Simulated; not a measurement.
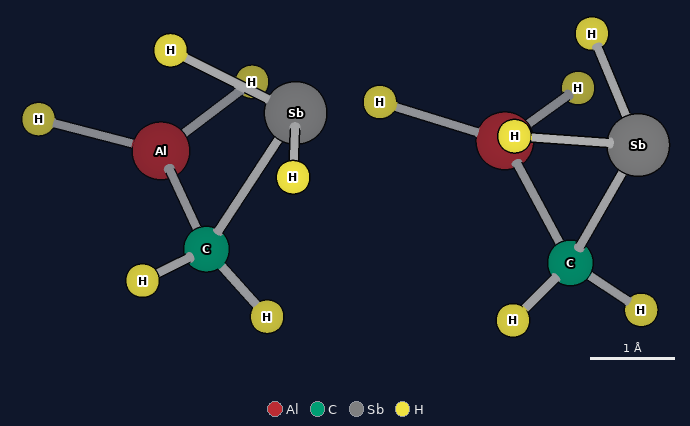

Two geometries of CH₆AlSb, drawn at one scale. One is the start of a relaxation, the other its converged end. A ball-and-stick model, seen from a free direction.

The calculation used RKS PBE0-D4/def2-SVP. Set-up: no spin polarisation; force threshold 0.02 eV/Å; at most 40 steps.

**Which of the two is the end point?**

The right one is the relaxed one. The run prepares the start of a later molecular dynamics calculation, from a guessed geometry. Over 18 accepted moves (19 points after the start) the energy falls by 45.6 kJ/mol. Largest force component: 0.77 eV/Å at the start, 0.017 eV/Å at the end. The line search rejected the trial step at point 3 of the run. An H atom moves most after the best rigid fit: 1.57 Å. Largest moves by element: H 1.57 Å, Sb 0.57 Å, Al 0.40 Å, C 0.28 Å. Some distances before and after: Al–H 3.115 → 2.225 Å, H–Sb 1.711 → 1.770 Å, Al–H 1.548 → 1.590 Å, C–H 1.094 → 1.099 Å. Bond angles that change, for instance: H–Al–H 114.7° → 122.7°, C–Al–H 125.4° → 119.1°, H–C–H 107.8° → 110.2°. Groups turn about C–Sb by about 75°, Al–C by about 30°.

Cost: the PBE0-D4/def2-SVP relaxation behind this (9 atoms in its input) needed 66 s (wall time) on 2 threads of Arm Neoverse N1, with a peak memory of 0.18 GiB. Launch command: `dft run input.yaml --threads 2 --pin off --max-ram 3072MiB --backend cpu --events-out ev --progress --plain --runs-dir out`. The host was shared, and the program was a development build.
